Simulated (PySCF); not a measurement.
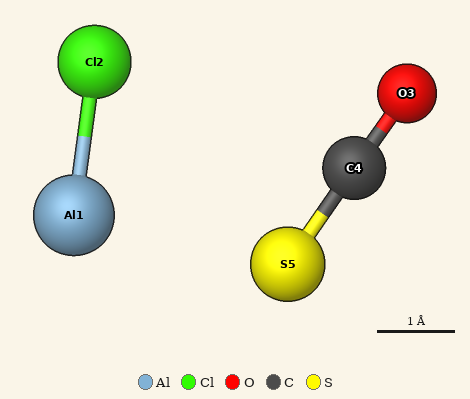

Fig. 1: The starting structure (ball-and-stick view, seen on its broad side; atoms are numbered from 1 in the order of the input). Sticks mark near contacts.

# Run report: CAlClOS, geometry relaxation

- system: CAlClOS, SMILES [Al][Cl].O=C=S
- method: PBE0-D3(BJ)/def2-SVPD geometry optimisation, gas phase (PySCF 2.14.0)

Input:
```
{"job": {"xc": "PBE0", "basis": "def2-SVPD", "d3": "d3bj", "grid": 2, "kind": "geom", "shake": 0.01}, "charge": 0, "multiplicity": 1, "parts": [{"atoms": "0-1", "charge": 0, "multiplicity": 1}, {"atoms": "2-4", "charge": 0, "multiplicity": 1}]}
Al     0.074361     1.149164    -0.123644
Cl    -0.260326    -0.660088     0.704149
O     -4.308616    -0.283134     0.203160
C     -3.589628     0.597325    -0.154159
S     -2.682265     1.725456    -0.627212
```

The first line tells a small driver script what to run in PySCF; the rest is the geometry in Å.

Run on 1 CPU thread, shared host.

Command:
```bash
OMP_NUM_THREADS=1 python <driver script> task.json out
```

Output:
```
step   0  E = -1213.27099470  max force = 0.085540
step   1  E = -1213.28536144  max force = 0.014689
step   2  E = -1213.28624468  max force = 0.004517
step   3  E = -1213.28650439  max force = 0.002284
step   4  E = -1213.28664722  max force = 0.001833
step   5  E = -1213.28677632  max force = 0.002715
step   6  E = -1213.28686713  max force = 0.003020
step   7  E = -1213.28694955  max force = 0.001506
step   8  E = -1213.28696767  max force = 0.000559
step   9  E = -1213.28696796  max force = 0.000201
optimisation converged
```

Trajectory as extended XYZ (Å, eV, eV/Å), 10 frames, from step=0 to step=9:
```
5
Properties=species:S:1:pos:R:3:forces:R:3 step=0 energy=-33014.78538
Al    0.0744    1.1492   -0.1236    0.8642   2.3969  -1.0621
Cl   -0.2603   -0.6601    0.7042   -0.4846  -2.5095   1.1484
O    -4.3086   -0.2831    0.2032    2.1696   2.4495  -0.9483
C    -3.5896    0.5973   -0.1542   -3.7390  -4.3987   1.7391
S    -2.6823    1.7255   -0.6272    1.1897   2.0618  -0.8772
5
Properties=species:S:1:pos:R:3:forces:R:3 step=1 energy=-33015.17632
Al    0.1926    1.1990   -0.1367    0.1478   0.3691  -0.1615
Cl   -0.2550   -0.7154    0.7318   -0.1242  -0.3996   0.1807
O    -4.2561   -0.3238    0.2345   -0.5946  -0.7553   0.3043
C    -3.6767    0.5811   -0.1600    0.3895   0.1767  -0.0319
S    -2.8333    1.7904   -0.6745    0.1815   0.6091  -0.2916
5
Properties=species:S:1:pos:R:3:forces:R:3 step=2 energy=-33015.20036
Al    0.2217    1.1948   -0.1321    0.0710   0.2213  -0.0987
Cl   -0.2744   -0.7238    0.7350   -0.0983  -0.2323   0.1029
O    -4.2289   -0.3439    0.2454    0.0588   0.1306  -0.0653
C    -3.6670    0.5799   -0.1580   -0.0101  -0.2260   0.1193
S    -2.8848    1.8306   -0.6993   -0.0214   0.1064  -0.0583
5
Properties=species:S:1:pos:R:3:forces:R:3 step=3 energy=-33015.20742
Al    0.2379    1.1924   -0.1295    0.0132   0.0860  -0.0398
Cl   -0.3042   -0.7297    0.7362   -0.0679  -0.0854   0.0349
O    -4.1898   -0.3558    0.2536    0.1059   0.1174  -0.0483
C    -3.6495    0.5781   -0.1553   -0.0171  -0.0570   0.0261
S    -2.9210    1.8567   -0.7158   -0.0341  -0.0611   0.0271
5
Properties=species:S:1:pos:R:3:forces:R:3 step=4 energy=-33015.21131
Al    0.2435    1.1903   -0.1281   -0.0336  -0.0261   0.0096
Cl   -0.3501   -0.7319    0.7340   -0.0341   0.0343  -0.0200
O    -4.1362   -0.3675    0.2631    0.0835   0.0329  -0.0054
C    -3.6217    0.5767   -0.1521   -0.0146   0.0531  -0.0331
S    -2.9419    1.8763   -0.7273   -0.0012  -0.0943   0.0489
5
Properties=species:S:1:pos:R:3:forces:R:3 step=5 energy=-33015.21482
Al    0.2379    1.1871   -0.1269   -0.0800  -0.1266   0.0541
Cl   -0.4273   -0.7292    0.7262    0.0166   0.1396  -0.0670
O    -4.0512   -0.3836    0.2774    0.0461  -0.0412   0.0289
C    -3.5737    0.5746   -0.1470   -0.0234   0.0950  -0.0565
S    -2.9507    1.8953   -0.7369    0.0408  -0.0669   0.0405
5
Properties=species:S:1:pos:R:3:forces:R:3 step=6 energy=-33015.21730
Al    0.2175    1.1854   -0.1270   -0.0881  -0.1461   0.0628
Cl   -0.4960   -0.7222    0.7158    0.0531   0.1553  -0.0717
O    -3.9780   -0.3960    0.2893    0.0040  -0.0645   0.0347
C    -3.5281    0.5717   -0.1418   -0.0240   0.0601  -0.0364
S    -2.9359    1.9026   -0.7381    0.0550  -0.0048   0.0105
5
Properties=species:S:1:pos:R:3:forces:R:3 step=7 energy=-33015.21954
Al    0.1914    1.1875   -0.1291   -0.0417  -0.0765   0.0335
Cl   -0.5122   -0.7173    0.7100    0.0324   0.0774  -0.0361
O    -3.9618   -0.3978    0.2915   -0.0187  -0.0419   0.0184
C    -3.5119    0.5699   -0.1397   -0.0050  -0.0070   0.0036
S    -2.9048    1.8957   -0.7307    0.0330   0.0479  -0.0193
5
Properties=species:S:1:pos:R:3:forces:R:3 step=8 energy=-33015.22003
Al    0.1779    1.1887   -0.1299   -0.0034  -0.0151   0.0075
Cl   -0.5061   -0.7164    0.7082    0.0041   0.0132  -0.0079
O    -3.9672   -0.3963    0.2902   -0.0064  -0.0036   0.0000
C    -3.5107    0.5696   -0.1391    0.0024  -0.0234   0.0135
S    -2.8894    1.8914   -0.7259    0.0033   0.0288  -0.0131
5
Properties=species:S:1:pos:R:3:forces:R:3 step=9 energy=-33015.22004
Al    0.1775    1.1882   -0.1292   -0.0019  -0.0091   0.0048
Cl   -0.5089   -0.7165    0.7068    0.0035   0.0081  -0.0055
O    -3.9630   -0.3973    0.2908   -0.0009   0.0028  -0.0021
C    -3.5084    0.5695   -0.1385    0.0004  -0.0103   0.0060
S    -2.8911    1.8934   -0.7262   -0.0011   0.0085  -0.0033
```

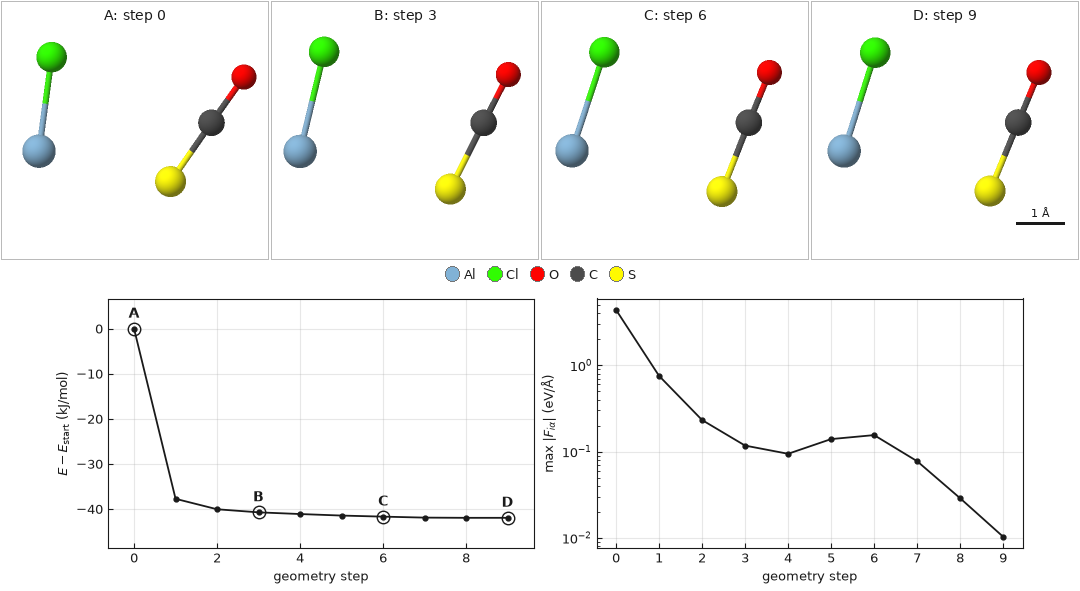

Fig. 2: Frames of the relaxation (ball-and-stick view, seen on its broad side) above the curves, on which the letters mark them (steps are counted from 0).

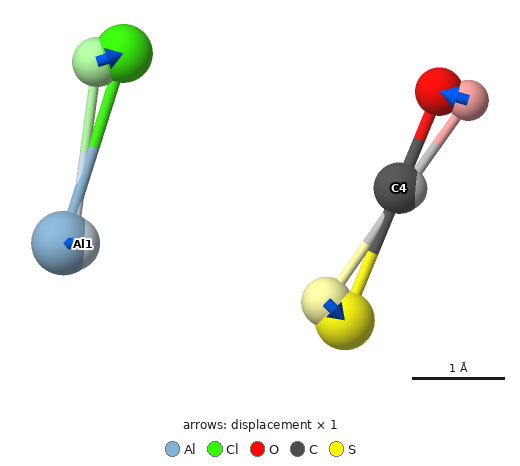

Fig. 3: Start (faint) and end (solid) with the displacements as blue arrows, at true length (ball-and-stick view, seen on its broad side). The two geometries are laid on each other by the best rigid fit. Over 9 geometry steps the energy falls by 41.9 kJ/mol. The largest force component goes from 4.4 to 0.01 eV/Å. O3 moves most after the best rigid fit: 0.33 Å. By element the largest moves are O 0.33 Å, Cl 0.30 Å, S 0.28 Å, Al 0.10 Å, C 0.07 Å. Among the contacts that change: Al1–Cl2 2.018 → 2.190 Å, C4–S5 1.523 → 1.575 Å, O3–C4 1.192 → 1.151 Å. (Atoms are counted from 1 in the order of the input.)

Summary:

```csv
quantity,value
outcome,converged
total energy,−1213.286968 hartree
dipole moment,2.27 D
point group,Cs
wall time,50 s
peak memory,0.53 GiB
```

Hardware used: one thread of Arm Neoverse V1. The machine was shared with other jobs.
